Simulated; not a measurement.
# 2H-ZrCl₂ 5 layers, 2H (AA'): how its atoms lie

2H-ZrCl₂ 5 layers, 2H (AA'); a = 3.374 Å in the plane. This is the relaxed structure, by PBE with D3(BJ) dispersion.

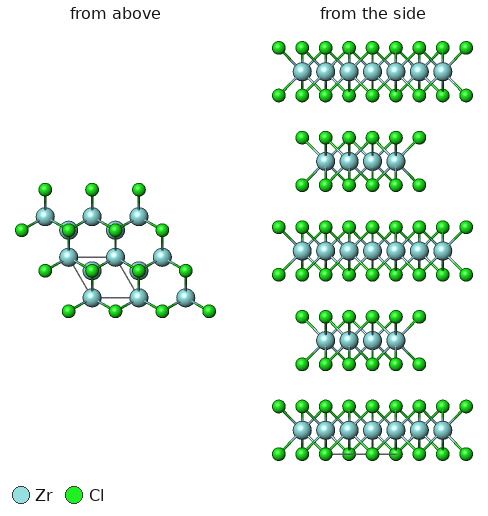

Five layers lie on one another. The gap between them, from the highest nuclei of one to the lowest of the next, measures 3.03 or 3.04 Å, and no bonds cross it. The closest atoms on its two sides are 3.61 Å apart. Each Zr has six Cl neighbours, 2.59–2.60 Å away, at the corners of a trigonal prism. Seen from above, the lower neighbours of Zr hide right under the upper ones, as in any trigonal prism that stands upright.

The run (cell relaxation, PBE-D3(BJ), ZrCl2, 15 atoms, k-mesh 12×12×1, cutoff 420 eV) took 11 min on 4 threads of Arm Neoverse V1, shared host.
